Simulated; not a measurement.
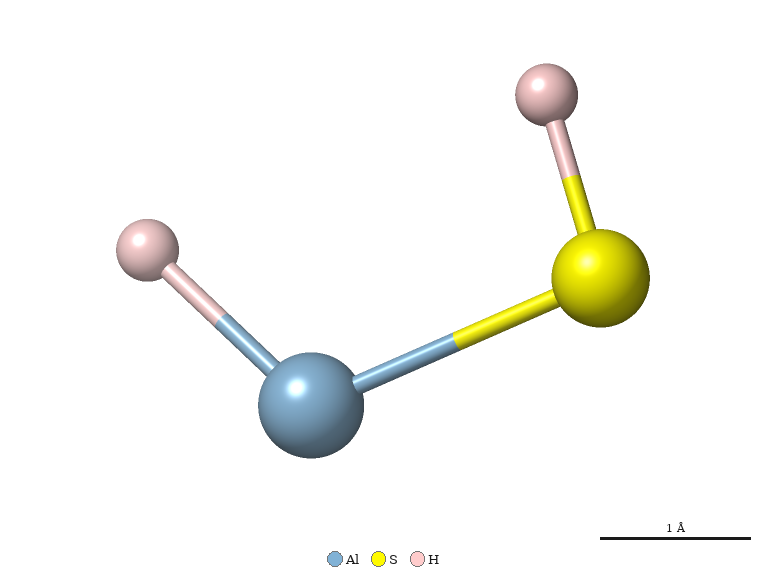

Simulated data, not a measurement (program: the program).

A ball-and-stick model of a molecule.

State: neutral, doublet. Geometry: moved along internal coordinates away from the minimum.

Identify the structure.

It has 4 atoms: 1 aluminium, 2 hydrogen and 1 sulfur (AlH₂S). SMILES: `[AlH][SH]`. It is an open-shell species. All atoms lie on one plane. Coordination: 1 Al bent; 1 S bent.

Cost: the PBE-D4/def2-TZVPP run behind this (4 atoms in its input) needed 2.1 s of wall time on 2 threads (processor not recorded). The program was a development build.
